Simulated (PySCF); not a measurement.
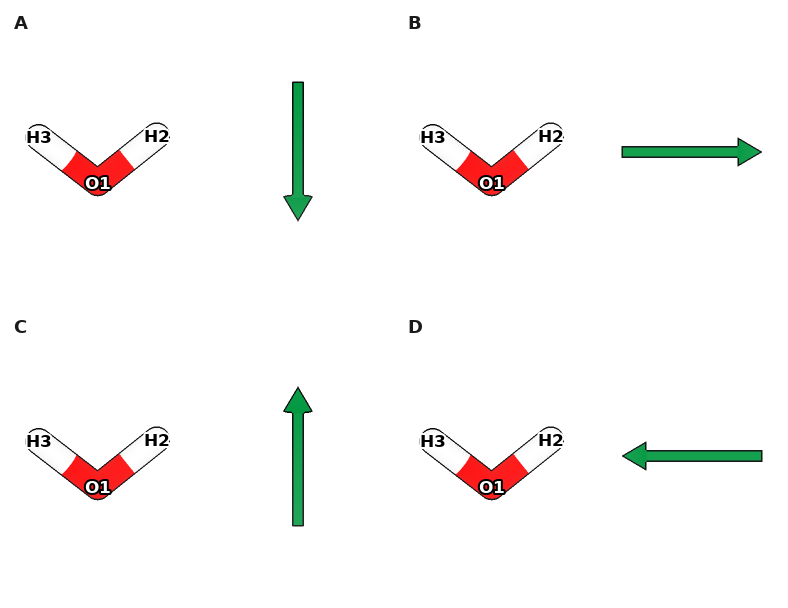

The same molecule four times, each with an arrow. The geometry was computed by an optimisation with PBE0-D3(BJ)/def2-SVP. No frequency run is at hand to confirm it as a minimum. Level of theory: WP04/pcSseg-1 in chloroform (IEF-PCM) (PySCF 2.14.0).

> Which arrow points along the dipole moment, from the negative to the positive end?

C. The dipole moment is 2.27 D; it points from the side of O1 to the side of H2, H3 (the outermost atoms at the two ends).

Cost: the WP04/pcSseg-1 NMR shielding run behind this (3 atoms in its input) took 0.6 s of wall time on one thread (processor not recorded).
